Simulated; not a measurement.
# Where P sits on Pt(100)

P atoms on one face of a Pt(100) slab of four planes, one for every four atoms of the outermost plane. The atoms were relaxed with PBE. Deeper planes are drawn paler.

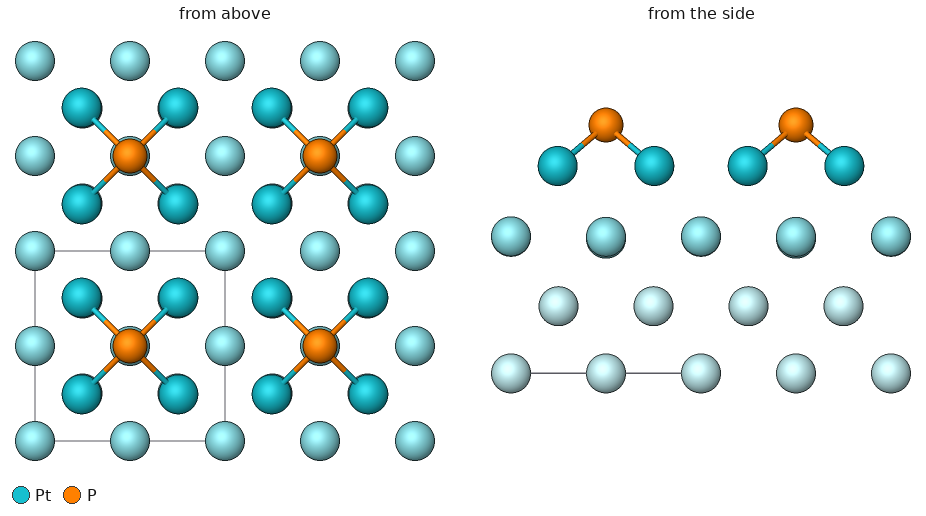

Each P sits in a hollow between four atoms, 1.20 Å above the outermost plane of Pt, with P–Pt distances of 2.33 Å. Whether another site would be lower in energy isn't told by this run.

Cost of the run (relaxation of atoms and DOS, PBE, PPt16, 17 atoms, k-mesh 6×6×1, cutoff 420 eV): 4.6 min of wall time on 4 threads of Arm Neoverse V1, shared host.
